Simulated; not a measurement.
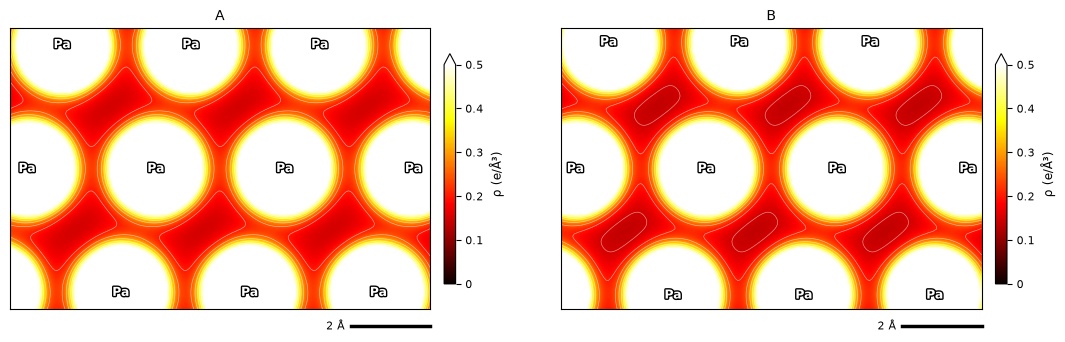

Pa. The valence pseudo-density of two cells that differ in size and shape, on the (011̄) plane of each (indices in the axes of the calculation cell), at one length scale and on one colour scale; one has 26.2 and the other 27.2 Å³ an atom.

Theory: DFT PBE, scalar-relativistic, plane waves, PAW.

The density is the valence pseudo-density of a PAW calculation; it isn't the true density close to the nuclei.

Question: Which is the denser cell? Describe the effect of the change.

Answer: Panel A is the smaller cell, by 4 % in volume. From the larger cell to the smaller, Pa–Pa goes from 3.31 to 3.26 Å, and the density at its midpoint from 0.21 to 0.23 e/Å³; the pressure goes from −8 to −4.8 GPa.

Timing: of two timed runs behind this (PBE single point), the shorter took 6.6 s of wall time and the longer 6.8 s, on 2 threads of Arm Neoverse V2. The hosts were shared with other jobs. The program was a development build.
